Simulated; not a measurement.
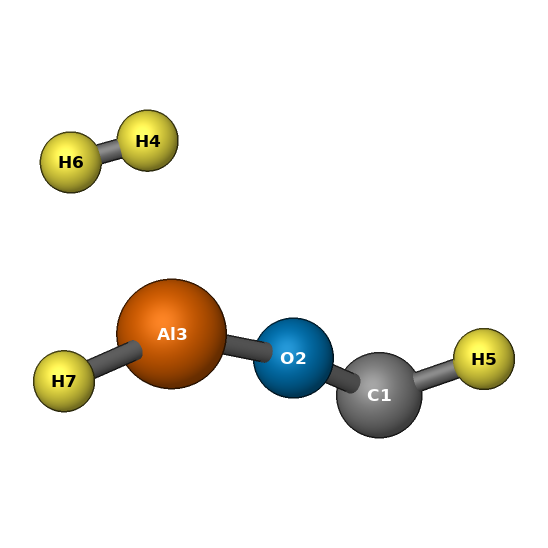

The questions are on Mulliken charges. The species has charge +1 and is a spin singlet. The computed structure is the end point of a PBE0-D4/def2-TZVP optimisation. No frequency run is at hand to confirm it as a minimum. Level of theory: RKS PBE0-D4/def2-TZVP.

Give the Mulliken charges atom by atom.

```csv
atom,value (e)
C1,−0.03
O2,−0.06
Al3,0.53
H4,0.15
H5,0.17
H6,0.15
H7,0.09
```

Mulliken values depend strongly on the basis set and can even reverse the polarity of a bond.

The PBE0-D4/def2-TZVP run behind this (7 atoms in its input) took 75 s (wall time) on 2 threads of Arm Neoverse V2. The host was shared, and the program was a development build.
